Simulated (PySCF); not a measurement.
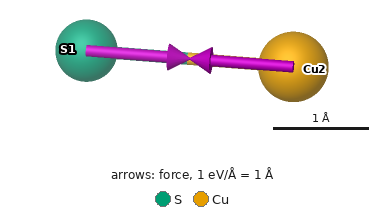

Starting geometry of CuS (multiplicity 2) with the computed forces as purple arrows. The picture is a ball-and-stick view, seen at a tilt.

The start comes from GFN2-xTB. Its atoms were then displaced at random by about 0.03 Å.

Theory: PySCF 2.14.0, density-fitted response routines, PBE0-D3(BJ)/def2-SVP geometry optimisation, gas phase. 

Q: What follows when this structure is relaxed?

A: It isn't relaxed: the largest force vector, on S atoms, is 1.12 eV/Å. The atoms end up moving mostly along the starting forces (cosine between the two patterns 1.00). Over 4 geometry steps the energy falls by 0.072 eV. The largest moves after the best rigid fit, 0.058 Å, are those of S1 and Cu2. By element the largest moves are Cu 0.058 Å, S 0.058 Å. Some distances before and after: S1–Cu2 2.204 → 2.087 Å. The run took 8.8 s on 1 thread of Intel(R) Xeon(R) 6975P-C (shared host).
